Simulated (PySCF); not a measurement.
# piperidine (C5H11N): a tour of settings, part 2 of 3

PySCF 2.14.0. Atoms count from 0. Earlier steps stand in the parts before.

## Step 4: Indirect couplings: PBE0/aug-pcSseg-1 in acetone

Job settings and geometry (Å):

```
{"job": {"kind": "j", "xc": "PBE0", "basis": "aug-pcSseg-1", "solvent": "acetone"}, "charge": 0, "multiplicity": 1}
C      1.057832    -0.717110     0.418517
C     -0.081596    -1.346840    -0.381124
C     -1.380507    -0.573246    -0.124004
N     -1.266887     0.842397    -0.423957
C     -0.182697     1.453982     0.322626
C      1.169212     0.769886     0.085563
H      0.854364    -0.832154     1.486185
H      1.999586    -1.224998     0.198107
H     -0.209610    -2.393961    -0.101626
H      0.156731    -1.308808    -1.447986
H     -1.653885    -0.661093     0.932342
H     -2.196788    -0.985101    -0.722796
H     -1.092477     0.958779    -1.419164
H     -0.131477     2.510347     0.046835
H     -0.442472     1.390126     1.384104
H      1.455323     0.888836    -0.963448
H      1.938349     1.240988     0.699916
```

Method: PBE0/aug-pcSseg-1 indirect spin-spin coupling, non-relativistic, IEF-PCM acetone.

Standard output:

```text
coarse grid: 13312 points
cycle   1  E = -251.5067244795  dE =  6.334e-01  |g| = 3.909e-01  |ddm| = 7.014e+00
cycle   2  E = -251.4964374956  dE =  1.029e-02  |g| = 4.598e-01  |ddm| = 1.895e+00
cycle   3  E = -251.5487854185  dE = -5.235e-02  |g| = 4.993e-02  |ddm| = 1.025e+00
cycle   4  E = -251.5492397978  dE = -4.544e-04  |g| = 1.610e-02  |ddm| = 2.422e-01
cycle   5  E = -251.5492824469  dE = -4.265e-05  |g| = 8.174e-03  |ddm| = 4.885e-02
cycle   6  E = -251.5492968934  dE = -1.445e-05  |g| = 5.650e-04  |ddm| = 3.750e-02
cycle   7  E = -251.5492969628  dE = -6.949e-08  |g| = 2.763e-04  |ddm| = 1.972e-03
final grid: 126128 points
cycle   8  E = -251.5859911860  dE = -6.597e-05  |g| = 8.359e-03  |ddm| = 2.438e-01
cycle   9  E = -251.5859832073  dE =  7.979e-06  |g| = 1.024e-02  |ddm| = 3.953e-02
cycle  10  E = -251.5860092845  dE = -2.608e-05  |g| = 6.525e-04  |ddm| = 2.509e-02
cycle  11  E = -251.5860093626  dE = -7.806e-08  |g| = 2.500e-04  |ddm| = 3.070e-03
cycle  12  E = -251.5860093741  dE = -1.145e-08  |g| = 9.102e-05  |ddm| = 8.603e-04
cycle  13  E = -251.5860093758  dE = -1.746e-09  |g| = 3.431e-06  |ddm| = 4.565e-04
cycle  14  E = -251.5860093758  dE = -3.013e-12  |g| = 2.320e-06  |ddm| = 2.331e-05
converged SCF energy = -251.5860093758

Indirect spin-spin couplings (Hz)
  i      j    bonds     total        FC       PSO       DSO        SD
  0 C    1 C    1     53.225    53.356    -0.358     0.227         -
  0 C    2 C    2     -2.467    -2.337    -0.167     0.037         -
  0 C    3 N    3     -0.356    -0.410     0.048     0.001     0.005
  0 C    4 C    2     -2.462    -2.332    -0.167     0.037         -
  0 C    5 C    1     53.226    53.357    -0.358     0.227         -
  0 C    6 H    1    148.804   146.867     0.985     0.951         -
  0 C    7 H    1    142.020   140.111     1.023     0.885         -
  0 C    8 H    2     -4.502    -4.451     0.062    -0.112         -
  0 C    9 H    2     -3.548    -3.560     0.080    -0.068         -
  0 C   10 H    3      1.736     1.703    -0.045     0.079         -
  0 C   11 H    3      5.863     5.963     0.325    -0.424         -
  0 C   13 H    3      5.863     5.962     0.325    -0.424         -
  0 C   14 H    3      1.732     1.699    -0.045     0.078         -
  0 C   15 H    2     -3.546    -3.558     0.081    -0.069         -
  0 C   16 H    2     -4.502    -4.451     0.062    -0.112         -
  1 C    2 C    1     52.869    53.134    -0.503     0.238         -
  1 C    3 N    2      0.031    -0.120     0.167    -0.005    -0.013
  1 C    4 C    3      3.191     3.270    -0.090     0.010         -
  1 C    5 C    2     -2.603    -2.451    -0.185     0.032         -
  1 C    6 H    2     -3.574    -3.590     0.081    -0.064         -
  1 C    7 H    2     -4.696    -4.645     0.058    -0.109         -
  1 C    8 H    1    140.160   138.225     1.045     0.890         -
  1 C    9 H    1    149.705   147.757     0.994     0.954         -
  1 C   10 H    2     -1.862    -1.824     0.020    -0.058         -
  1 C   11 H    2     -2.776    -2.647    -0.023    -0.105         -
  1 C   12 H    3      0.882     0.763     0.090     0.028         -
  1 C   13 H    4     -0.800    -0.708     0.290    -0.382         -
  1 C   14 H    4      0.348     0.376     0.105    -0.133         -
  1 C   15 H    3      1.437     1.386    -0.015     0.066         -
  1 C   16 H    3      5.521     5.618     0.325    -0.422         -
  2 C    3 N    1    -11.836   -11.122     0.083    -0.098    -0.698
  2 C    4 C    2     -2.957    -2.739    -0.232     0.013         -
  2 C    5 C    3      3.194     3.273    -0.090     0.010         -
  2 C    6 H    3      1.413     1.413    -0.086     0.086         -
  2 C    7 H    3      6.349     6.440     0.319    -0.410         -
  2 C    8 H    2     -3.429    -3.403     0.041    -0.067         -
  2 C    9 H    2     -4.282    -4.241    -0.003    -0.038         -
  2 C   10 H    1    155.289   153.762     0.501     1.027         -
  2 C   11 H    1    149.084   147.565     0.565     0.954         -
  2 C   12 H    2     -1.467    -1.494     0.276    -0.248         -
  2 C   13 H    3      7.018     7.131     0.398    -0.512         -
  2 C   14 H    3      1.296     1.276    -0.047     0.067         -
  2 C   15 H    4     -0.160    -0.128     0.113    -0.145         -
  2 C   16 H    4     -0.379    -0.288     0.279    -0.370         -
  3 N    4 C    1    -11.830   -11.116     0.082    -0.098    -0.698
  3 N    5 C    2      0.030    -0.120     0.167    -0.005    -0.013
  3 N    7 H    4     -0.355    -0.423    -0.108     0.158     0.017
  3 N    8 H    3     -1.541    -1.647    -0.064     0.183    -0.013
  3 N    9 H    3     -0.468    -0.449    -0.034     0.000     0.015
  3 N   10 H    2     -0.997    -0.869    -0.144     0.019    -0.004
  3 N   11 H    2     -1.182    -1.111    -0.119     0.040     0.008
  3 N   12 H    1    -72.253   -69.032    -2.597    -0.408    -0.216
  3 N   13 H    2     -1.178    -1.107    -0.119     0.040     0.008
  3 N   14 H    2     -0.997    -0.869    -0.144     0.019    -0.004
  3 N   15 H    3     -0.467    -0.447    -0.034     0.000     0.014
  3 N   16 H    3     -1.541    -1.647    -0.064     0.183    -0.013
  4 C    5 C    1     52.871    53.136    -0.503     0.238         -
  4 C    6 H    3      1.409     1.409    -0.086     0.086         -
  4 C    7 H    3      6.349     6.439     0.319    -0.410         -
  4 C    8 H    4     -0.379    -0.288     0.279    -0.370         -
  4 C    9 H    4     -0.160    -0.129     0.113    -0.145         -
  4 C   10 H    3      1.296     1.276    -0.047     0.067         -
  4 C   11 H    3      7.018     7.131     0.399    -0.512         -
  4 C   12 H    2     -1.474    -1.501     0.275    -0.248         -
  4 C   13 H    1    149.098   147.579     0.564     0.954         -
  4 C   14 H    1    155.286   153.758     0.501     1.027         -
  4 C   15 H    2     -4.283    -4.243    -0.003    -0.038         -
  4 C   16 H    2     -3.435    -3.409     0.041    -0.067         -
  5 C    6 H    2     -3.570    -3.587     0.081    -0.064         -
  5 C    7 H    2     -4.694    -4.644     0.058    -0.109         -
  5 C    8 H    3      5.523     5.620     0.325    -0.422         -
  5 C    9 H    3      1.441     1.390    -0.015     0.066         -
  5 C   10 H    4      0.345     0.374     0.104    -0.133         -
  5 C   11 H    4     -0.802    -0.710     0.290    -0.382         -
  5 C   12 H    3      0.880     0.762     0.090     0.028         -
  5 C   13 H    2     -2.767    -2.638    -0.023    -0.105         -
  5 C   14 H    2     -1.859    -1.821     0.020    -0.058         -
  5 C   15 H    1    149.704   147.755     0.995     0.954         -
  5 C   16 H    1    140.160   138.224     1.046     0.890         -
  6 H    7 H    2    -13.046   -13.007     2.066    -2.105         -
  6 H    8 H    3      2.536     2.571     0.142    -0.177         -
  6 H    9 H    3      9.275     9.635     2.343    -2.703         -
  6 H   11 H    4     -0.412    -0.194     1.322    -1.540         -
  6 H   12 H    5     -0.292    -0.030     1.513    -1.774         -
  6 H   13 H    4     -0.410    -0.192     1.322    -1.540         -
  6 H   15 H    3      9.271     9.631     2.343    -2.703         -
  6 H   16 H    3      2.536     2.571     0.141    -0.176         -
  7 H    8 H    3      2.371     2.471     0.351    -0.450         -
  7 H    9 H    3      2.489     2.533     0.143    -0.187         -
  7 H   10 H    4     -0.531    -0.328     1.331    -1.535         -
  7 H   11 H    4      1.365     1.570     1.554    -1.759         -
  7 H   13 H    4      1.368     1.573     1.554    -1.759         -
  7 H   14 H    4     -0.527    -0.324     1.331    -1.535         -
  7 H   15 H    3      2.486     2.531     0.143    -0.188         -
  7 H   16 H    3      2.372     2.471     0.351    -0.450         -
  8 H    9 H    2    -13.319   -13.296     2.076    -2.099         -
  8 H   10 H    3      1.807     1.829     0.156    -0.179         -
  8 H   11 H    3      1.534     1.611     0.309    -0.386         -
  8 H   12 H    4     -0.665    -0.439     1.457    -1.684         -
  8 H   13 H    5      0.416     0.663     1.582    -1.829         -
  8 H   14 H    5     -0.172    -0.000     0.943    -1.114         -
  8 H   15 H    4     -0.470    -0.269     1.345    -1.547         -
  8 H   16 H    4      0.808     1.016     1.548    -1.756         -
  9 H   10 H    3      8.661     9.041     2.316    -2.695         -
  9 H   11 H    3      2.766     2.813     0.149    -0.196         -
  9 H   14 H    5     -0.274    -0.038     1.373    -1.609         -
  9 H   16 H    4     -0.469    -0.268     1.345    -1.547         -
 10 H   11 H    2    -14.019   -13.890     1.898    -2.027         -
 10 H   12 H    3     10.578    10.971     3.139    -3.533         -
 10 H   13 H    4     -0.171     0.058     1.448    -1.677         -
 10 H   15 H    5     -0.274    -0.038     1.373    -1.609         -
 10 H   16 H    5     -0.172    -0.001     0.942    -1.113         -
 11 H   12 H    3      2.184     2.218     0.263    -0.297         -
 11 H   13 H    4      0.575     0.779     1.723    -1.927         -
 11 H   14 H    4     -0.170     0.059     1.448    -1.677         -
 11 H   16 H    5      0.416     0.663     1.582    -1.829         -
 12 H   13 H    3      2.188     2.221     0.261    -0.295         -
 12 H   14 H    3     10.574    10.967     3.140    -3.533         -
 12 H   16 H    4     -0.667    -0.441     1.457    -1.684         -
 13 H   14 H    2    -14.016   -13.887     1.899    -2.028         -
 13 H   15 H    3      2.767     2.814     0.148    -0.194         -
 13 H   16 H    3      1.531     1.609     0.310    -0.388         -
 14 H   15 H    3      8.661     9.040     2.316    -2.695         -
 14 H   16 H    3      1.812     1.835     0.156    -0.179         -
 15 H   16 H    2    -13.320   -13.298     2.075    -2.098         -
```

Wall time 48 s (1 thread of Intel Xeon Platinum 8375C at 2.90GHz, shared host); peak memory 1.1 GiB.

This basis has no tight s functions, so the Fermi-contact terms are rough.

Couplings of 1 Hz or more over one to four bonds, nine at most for each number, with means over like pairs (isotopes 13C, 1H, 15N):

| pair | bonds | J (Hz) | Fermi contact (Hz) | dihedral (°) |
| --- | --- | --- | --- | --- |
| C2–H10 | 1 | 152.2 | 150.7 | – |
| C0–H6 | 1 | 145.4 | 143.5 | – |
| C1–H8 | 1 | 144.9 | 143.0 | – |
| N3–H12 | 1 | -72.3 | -69.0 | – |
| C0–C1 | 1 | 53.2 | 53.4 | – |
| C1–C2 | 1 | 52.9 | 53.1 | – |
| C2–N3 | 1 | -11.8 | -11.1 | – |
| H10–H11 | 2 | -14.0 | -13.9 | – |
| H8–H9 | 2 | -13.3 | -13.3 | – |
| H6–H7 | 2 | -13.0 | -13.0 | – |
| C1–H6 | 2 | -4.1 | -4.1 | – |
| C0–H8 | 2 | -4.0 | -4.0 | – |
| C2–H8 | 2 | -3.9 | -3.8 | – |
| C2–C4 | 2 | -3.0 | -2.7 | – |
| C1–C5 | 2 | -2.6 | -2.5 | – |
| C0–C2 | 2 | -2.5 | -2.3 | – |
| H10–H12 | 3 | 6.4 | 6.6 | – |
| H6–H9 | 3 | 5.8 | 6.1 | – |
| H8–H11 | 3 | 5.1 | 5.3 | – |
| C2–H13 | 3 | 4.2 | 4.2 | – |
| C2–H6 | 3 | 3.9 | 3.9 | – |
| C0–H10 | 3 | 3.8 | 3.8 | – |
| C1–H15 | 3 | 3.5 | 3.5 | – |
| C1–C4 | 3 | 3.2 | 3.3 | – |
| H6–H8 | 3 | 2.5 | 2.6 | -57 |

Where two rows join the same classes of atoms, they are different kinds of pair (such as cis and trans), each a mean over its own pairs alone.

Means hide unlike values in this fixed geometry: H10–H12 from 2.2 to 10.6 Hz; H6–H9 from 2.4 to 9.3 Hz; H8–H11 from 1.5 to 8.7 Hz. They hold only if the pairs exchange fast.

The spin-dipole term was solved for some atoms only; pairs without it lack that part.

Quadrupole couplings from the field gradients of the same density:

| atom | isotope | eQq/h (MHz) | η |
| --- | --- | --- | --- |
| N3 | 14N | -5.331 | 0.08 |

Joined with the shifts from before (PBE0/pcSseg-1, scaled to CDCl3 for protons on carbon, raw for the others), the couplings predict the line list below for 600 MHz.

1H NMR δ 2.81 (m, 4H), 1.69 (m, 2H), 1.32 (m, 4H), -0.05 (br s, 1H).

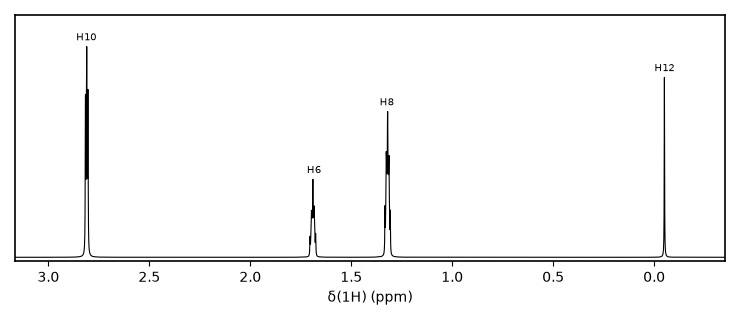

Simulated proton spectrum at 600 MHz, by exact diagonalisation of each spin system; lines 1.2 Hz wide, exchangeable protons uncoupled.

(Continued in part 3 of 3.)
